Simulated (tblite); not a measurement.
## Relaxed scan of B2H6

The run: relaxed scan of B2H6. Method and program: GFN2-xTB relaxed scan under a harmonic restraint, gas phase (tblite 0.8.0).

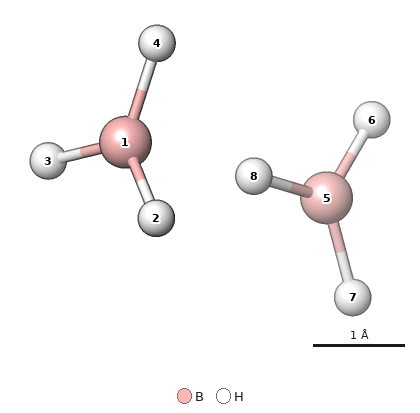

*The structure as given in the input (ball-and-stick view, seen at a tilt; atoms are numbered from 1 in the order of the input).*

Bond lengths as drawn: B–H 1.16 to 1.18 Å.

Input file:
```
{"job": {"xc": "GFN2-xTB", "basis": "xTB", "coordinate": [["d", [3, 4], 1], ["d", [1, 4], -1]], "kind": "drive"}, "charge": 0, "multiplicity": 1}
B      1.106295    -0.732978     0.804914
H      1.819340    -0.862354    -0.110079
H      0.378672    -1.596993     1.097690
H      1.272897     0.149876     1.549248
B     -1.136256     0.763465    -0.847635
H     -1.748687     1.626640    -0.361391
H     -1.364162     0.418903    -1.936743
H     -0.282457     0.233838    -0.236837
```

The first line tells a small driver script what to run in tblite; the rest is the geometry in Å.

Machine: 1 CPU thread, shared host.

Command:
```bash
OMP_NUM_THREADS=1 python <driver script> task.json out
```

Log:
```
point  coordinate     E/eV
  0      0.153     -149.21677
  1      0.310     -149.21033
  2      0.463     -149.19587
  3      0.621     -149.18425
  4      0.775     -149.16829
  5      0.935     -149.16115
  6      1.090     -149.15134
  7      1.249     -149.15118
```

Summary:

```tsv
quantity	value
outcome	converged
wall time	0.53 s
peak memory	0.18 GiB
```

Hardware: one thread of Intel Xeon Platinum 8259CL. The machine was shared with other jobs.
